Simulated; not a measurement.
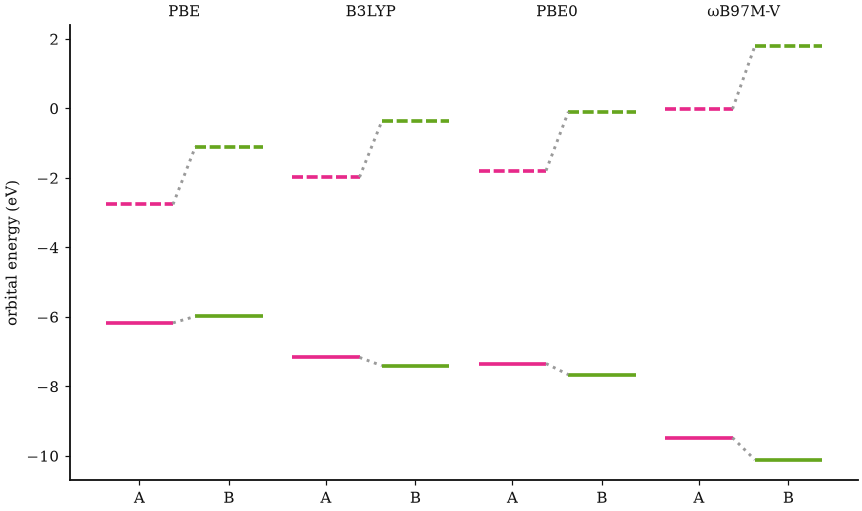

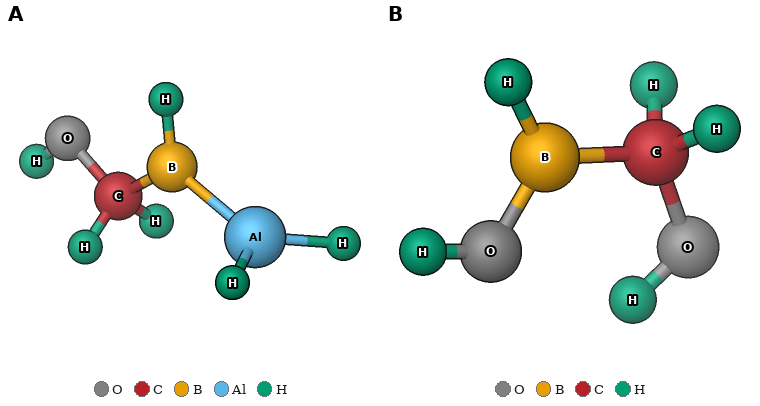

One change: A, CH₆AlBO (SMILES OC[BH][AlH2]), becomes B, CH₅BO₂ (SMILES OBCO). AlH₂ on B is replaced by OH. HOMO (solid) and LUMO (dashed) computed in def2-TZVPP at PBE0-D4/def2-TZVP geometries, both minima by their frequencies, gas phase. Empty levels above zero depend strongly on the basis.

### What does the change do to HOMO and LUMO?

PBE: the HOMO rises by 0.19 eV, the LUMO rises by 1.66 eV, and the separation goes from 3.41 to 4.88 eV. B3LYP: the HOMO falls by 0.24 eV, the LUMO rises by 1.61 eV, and the separation goes from 5.19 to 7.04 eV. PBE0: the HOMO falls by 0.32 eV, the LUMO rises by 1.69 eV, and the separation goes from 5.55 to 7.56 eV. ωB97M-V: the HOMO falls by 0.64 eV, the LUMO rises by 1.81 eV, and the separation goes from 9.46 to 11.91 eV.

### Do the functionals agree on the effect?

Not on every direction; the HOMO shift lies between −0.64 and 0.19 eV and the LUMO shift between 1.61 and 1.81 eV, while the separations themselves differ by up to 7.0 eV between functionals.

Note: one conformer of each flexible molecule.
